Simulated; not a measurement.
**Single-point calculation, with input and output: CaF**

The run: single-point calculation of CaF (4 atoms in the cell). Method and program: DFT, PBE, plane waves, PAW, no spin polarisation.

The structure was made by a generator, so it may or may not be a known phase. Figures and captions count atoms from 1; the log counts them from 0 in places.

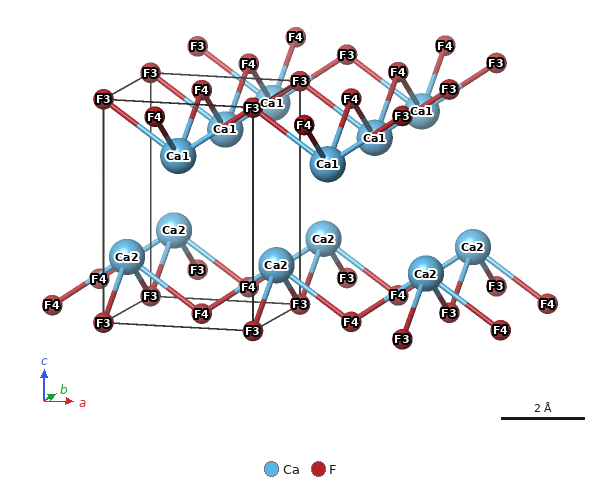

Fig. 1: The structure (ball-and-stick view of the cell of the calculation, repeated 2 × 2 × 1, seen slightly off an axis; bonded neighbours outside the cell are drawn too; atoms are numbered from 1 in the order of the input).

## Key numbers

| quantity | value |
| --- | --- |
| outcome | converged |
| space group (tolerance 0.01 Å) | P4/nmm (129) |
| electrons treated | 34 |
| free energy | −5256.3965 eV |
| Fermi energy | 7.306 eV |
| gap on the k-point mesh | none (metallic) |
| pressure | 4.20 GPa |
| largest force (length of the vector) | 0.009 eV/Å |
| hardware | 1 thread of AMD EPYC (Zen 4), 16 GiB of memory available, shared host |
| wall time | 2.7 s |
| peak memory | 0.45 GiB |

Settings chosen away from the usual ones: scf.mixing.preconditioner set to kerker_dos; basis.ecutwfc set to 700 eV (from 420); kpoints.mp_grid.grid set to [6, 6, 4] (from [12, 12, 8]). These settings are looser than, or depart from, a standard set-up, so the numbers are not reference values for this system.

## The input
```yaml
crystal:
  lattice:
    - [3.8165681663, 0.0, 0.0]
    - [0.0, 3.8165681663, 0.0]
    - [0.0, 0.0, 5.5279054453]
  atoms:
    - { symbol: Ca, position: [0.5, 0.0, 0.7649439892] }
    - { symbol: Ca, position: [0.0, 0.5, 0.2350560108] }
    - { symbol: F, position: [0.0, 0.0, 0.0] }
    - { symbol: F, position: [0.5, 0.5, 0.0] }
basis:
  ecutwfc: "700 eV"
kpoints:
  mp_grid: { grid: [6, 6, 4] }
hamiltonian:
  xc: pbe
scf:
  occupations: { method: gaussian, width: 0.1 }
  mixing: { preconditioner: kerker_dos }
output:
  forces: true
  eigenvalues: true
  stress: true
```

Launched with:
```bash
dft run input.yaml --threads 1 --pin off --max-ram 2560MiB --backend cpu --events-out ev --progress --plain --runs-dir out
```

## What the program printed
```
Engine: dft, x86_64-unknown-linux-gnu
Pseudopotentials: kind: paw
Pseudopotential: Ca, paw, valence charge 10, recommended cutoff 420 eV (normal), Ca.paw
Pseudopotential: F, paw, valence charge 7, recommended cutoff 420 eV (normal), F.paw
Functional definition: PBE
  parameter kappa = 0.804
  parameter beta = 0.06672455060314922
  exchange = pbe_x(kappa = kappa, mu = beta*pi^2/3)
  correlation = pbe_c(beta = beta)
Crystal: 4 atoms, lattice volume = 80.521 Å³
Basis set: ecut = 700 eV, 3419 PW (Γ), exchange–correlation on 72×72×96 points (8 copies of the dense FFT grid, shifted against one another)
Bands: 21, of which v1, the nominal top of the filled ones, is band 17 counted from 1 (16 counted from 0)
Symmetry: 16 space group operations
Space group: P4/nmm (ITA 129), of the structure as read, at distance tolerance 4.3e-5 Å
k-points: 30 of 144
Non-local potential: Ca, projectors of the file, l = 0: 3, l = 1: 2, l = 2: 2
Non-local potential: F, projectors of the file, l = 0: 2, l = 1: 2, l = 2: 1
PAW form: soft (Blöchl's): semilocal exchange-correlation on the pseudo side does not see the compensation charge
PAW one-centre angular grid: Ca, 110 points (default); XC on 64 Gauss nodes
PAW one-centre angular grid: F, 110 points (default); XC on 64 Gauss nodes
Initial density: superposition of atomic densities (neutral atoms: chi_scale 0, normalization atom), corrected by the library's trained network
Initial wavefunctions: pseudopotential atomic-orbital guess
Functional: x = pbe(κ = 0.804, μ = 0.2195149727645171), c = pbe(β = 0.06672455060314922)
SCF iter   1: F=—  HF=-5256.395422 eV  |F-HF|=—  |Δ(HF+E_count)|=         —  Δρ=1.51e-3  dr2=1.82e-3  ethr=1.77e-3  ⟨swp⟩=7.7  Hψ=3539  notcnv=0
SCF iter   2: F=—  HF=-5256.396185 eV  |F-HF|=—  |Δ(HF+E_count)|=   7.63e-4  Δρ=9.51e-4  dr2=5.11e-4  ethr=5.35e-6  ⟨swp⟩=2.8  Hψ=1339  notcnv=0
SCF iter   3: F=—  HF=-5256.396482 eV  |F-HF|=—  |Δ(HF+E_count)|=   2.97e-4  Δρ=8.01e-4  dr2=3.28e-4  ethr=1.50e-6  ⟨swp⟩=2.0  Hψ=1077  notcnv=0
SCF iter   4: F=—  HF=-5256.396410 eV  |F-HF|=—  |Δ(HF+E_count)|=   7.22e-5  Δρ=1.38e-4  dr2=1.42e-5  ethr=9.66e-7  ⟨swp⟩=2.0  Hψ=807  notcnv=0
SCF iter   5: F=—  HF=-5256.396453 eV  |F-HF|=—  |Δ(HF+E_count)|=   4.34e-5  Δρ=5.83e-5  dr2=2.64e-6  ethr=4.16e-8  ⟨swp⟩=2.0  Hψ=1077  notcnv=0
SCF iter   6: F=—  HF=-5256.396452 eV  |F-HF|=—  |Δ(HF+E_count)|=   6.82e-7  Δρ=8.05e-6  dr2=1.50e-7  ethr=7.78e-9  ⟨swp⟩=2.0  Hψ=829  notcnv=0
SCF iter   7: F=-5256.396452 eV  HF=-5256.396452 eV  |F-HF|=6.79e-9  |Δ(HF+E_count)|=   4.88e-8  Δρ=3.03e-6  dr2=8.27e-9  ethr=2.94e-10  ⟨swp⟩=6.0  Hψ=2600  notcnv=0
SCF 1 converged in 7 iterations: F = -5256.396452 eV  dr2 = 8.27e-9
  greatest PAW one-centre occupation: 0.995 electrons in one spin orbital (limit 2), on the Ca atom at site 1 (counted from 0), in its partial waves of l = 0
SCF converged after 7 iterations
Free energy (F): -5256.396452 eV
Harris-Foulkes:  -5256.396452 eV  (|F-HF|=6.79e-9)
Internal energy: -5256.391441 eV  (E = F + TS)
E sigma→0 (E₀):  -5256.393947 eV
Entropy (-TS):   -0.005011 eV (-1.253 meV/atom)
Fermi energy:    7.305815 eV
--- Per-component energies (eV) ---
  E_band       = -387.746636
  E_kinetic    = 971.606767
  E_local      = -3250.364175  (includes V_loc(G=0)·N_el)
  E_nonlocal   = 274.103482
  E_hartree    = 1213.571551
  E_xc         = -435.377726
  E_vxc        = -548.636123  (∫ρ·V_xc dr)
  E_paw        = -2118.102583  (= ΣΔE_a)
  E_vpaw       = -261.603202  (= ΣTr[D̂ρ^β])
  E_aug_tail   = 0.000307  (compensation charges beyond the density's cutoff)
  E_ewald      = -1911.829064
  E_smearing   = -0.005011  (= −TS)
  E_closure    = 0.000000  (closes the sum)
  Σ components = -5256.396452   (vs F -5256.396452, Δ=0.00e0)
--- Forces (eV/Å), atoms counted from 1 ---
  atom   1  Ca     0.00000000     0.00000000     0.00904318
  atom   2  Ca     0.00000000     0.00000000    -0.00904318
  atom   3  F      0.00000000     0.00000000     0.00000000
  atom   4  F      0.00000000     0.00000000    -0.00000000
  max |Σ_I F_I| component: 2.08e-17 eV/Å
--- Stress (GPa, compression-positive) ---
        4.225761       0.000000       0.000000
        0.000000       4.225761       0.000000
        0.000000       0.000000       4.145935
  P = ⅓ Tr σ = 4.1992 GPa (41.992 kbar)
--- Band table (eV; the first three rows and the last of 30) ---
  k-point 0: bands = ["-34.5544", "-34.5132", "-19.1225", "-18.2923", "-15.5928", "-15.5928", "-15.4979", "-15.4979", "-15.4440", "-15.1313", "-0.8451", "-0.8451", "-0.6888", "-0.1910", "0.7574", "0.7574", "4.7695", "8.6561", "9.4118", "10.7031", "10.7459"]
  k-point 1: bands = ["-34.5513", "-34.5163", "-19.1220", "-18.2922", "-15.5848", "-15.5848", "-15.5060", "-15.5060", "-15.4771", "-15.0974", "-0.8446", "-0.8446", "-0.7318", "-0.2013", "0.7539", "0.7539", "5.1410", "8.4717", "9.7000", "10.4404", "10.8305"]
  k-point 2: bands = ["-34.5474", "-34.5202", "-19.1215", "-18.2921", "-15.5747", "-15.5747", "-15.5162", "-15.5162", "-15.5051", "-15.0686", "-0.8441", "-0.8441", "-0.7732", "-0.2115", "0.7505", "0.7505", "5.6509", "8.0051", "10.1962", "10.3739", "10.4681"]
  k-point 29: bands = ["-34.5125", "-34.5125", "-18.9562", "-18.9562", "-15.6241", "-15.6241", "-15.5402", "-15.5402", "-15.0759", "-15.0759", "-1.1335", "-1.1335", "0.0430", "0.0430", "0.8542", "0.8542", "8.1931", "8.1931", "8.2549", "8.2549", "10.9346"]
```
